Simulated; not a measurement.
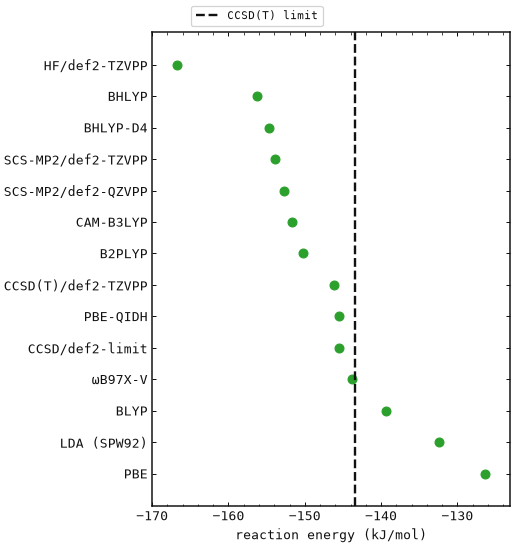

Electronic reaction energy of CH₆BFOSi (B[SiH](F)OC) + H₂O (O) → CH₅FO₂Si (CO[SiH](O)F) + BH₃ (B) (SMILES in brackets) at several levels (functionals in def2-TZVPP unless a basis is named), isolated molecules at PBE0-D4 triple-zeta geometries, minima by their frequencies, no zero-point or thermal terms. The line is frozen-core CCSD(T) at the basis limit (MP2 extrapolated from triple and quadruple zeta, plus CCSD(T) less MP2 in a smaller set). B2PLYP and PBE-QIDH hold a correlation term that converges slowly with the basis, so part of the distance to the limit is basis error. No dispersion term is added to BHLYP, CAM-B3LYP, B2PLYP, PBE-QIDH, BLYP and PBE. The distance of SCS-MP2/def2-TZVPP, SCS-MP2/def2-QZVPP and CCSD(T)/def2-TZVPP to the limit includes basis error.

**What do zero-point energy and temperature add?**

Zero-point change −2.1 kJ/mol; at 298.15 K and 1 bar the CCSD(T) limit plus thermal terms gives an enthalpy of reaction of −147.4 and a free energy of −142.7 kJ/mol (harmonic PBE0-D4 modes, ideal gas).

**What range do the values span, the line included?**

From −166.8 kJ/mol (HF/def2-TZVPP) to −126.3 kJ/mol (PBE).

Caveats: one conformer of each flexible molecule.
